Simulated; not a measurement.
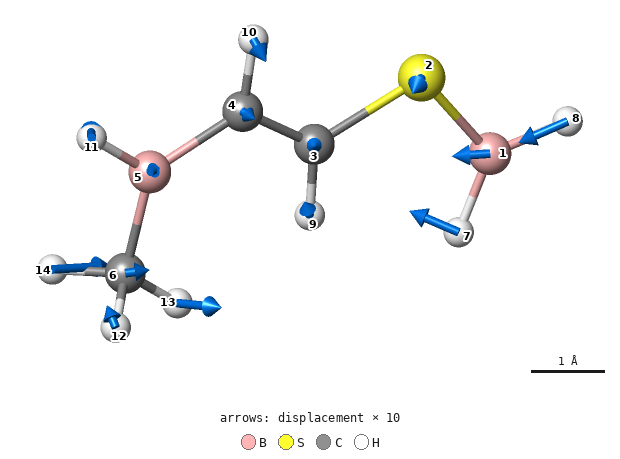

A relaxation of C3H8B2S. The starting structure is drawn; blue arrows show the displacements, magnified 10 times. The two geometries are superimposed by the best rigid fit.

The picture is a ball-and-stick view, seen at a tilt.

The start comes from PBE-D4/def2-SVP.

Computed with an electronic-structure code, RKS PBE0-D4/def2-TZVP.

The input:
```yaml
crystal:
  periodic: [false, false, false]
  atoms:
    - {symbol: B, position_ang: [1.518718, -2.672606, -1.471527]}
    - {symbol: S, position_ang: [0.213926, -2.567941, -0.268297]}
    - {symbol: C, position_ang: [-0.013311, -0.832372, -0.001988]}
    - {symbol: C, position_ang: [-0.948796, -0.324938, 0.843436]}
    - {symbol: B, position_ang: [-1.146118, 1.203843, 1.044603]}
    - {symbol: C, position_ang: [-0.278561, 2.322428, 0.367528]}
    - {symbol: H, position_ang: [2.032321, -1.665831, -1.911186]}
    - {symbol: H, position_ang: [1.837618, -3.793009, -1.803093]}
    - {symbol: H, position_ang: [0.666883, -0.185025, -0.583177]}
    - {symbol: H, position_ang: [-1.588914, -1.047339, 1.382670]}
    - {symbol: H, position_ang: [-2.052532, 1.560038, 1.784822]}
    - {symbol: H, position_ang: [-0.946117, 2.989649, -0.223666]}
    - {symbol: H, position_ang: [0.553596, 1.994966, -0.287063]}
    - {symbol: H, position_ang: [0.138388, 2.988837, 1.155836]}
basis:
  gaussian: {orbitals: def2-TZVP}
hamiltonian: {xc: pbe0, dispersion: d4}
relax: {f_tol: 0.005, max_steps: 150}
```

Launched with:
```bash
dft run in.yaml --threads 4 --pin off --events-out ev --progress --plain --max-ram 10444MiB
```

Which element moves most?

Hydrogen: up to 0.097 Å, against 0.053 Å for boron.

What happened in the run?

The largest move after the best rigid fit is that of H14, 0.097 Å. Largest moves by element: H 0.097 Å, B 0.053 Å, S 0.040 Å, C 0.034 Å. Near-neighbour distances that change, for instance: S2–C3 1.771 → 1.749 Å, B5–H11 1.223 → 1.202 Å, B1–H7 1.213 → 1.192 Å, C3–C4 1.359 → 1.340 Å. After 8 accepted moves (9 points after the start) the energy has fallen by 1.47 kcal/mol. Largest force component: 0.48 eV/Å at the start, 0.0013 eV/Å at the end. The line search rejected the trial step at point 4 of the run, counted from 0. The forces were under the threshold at step 6 (counted from 0), but the run went on from there.

The PBE0-D4/def2-TZVP relaxation behind this (14 atoms in its input) took 39 s (wall time) on 4 threads of AMD EPYC 7B13. The host was shared, so the time is rough. The program was a development build.
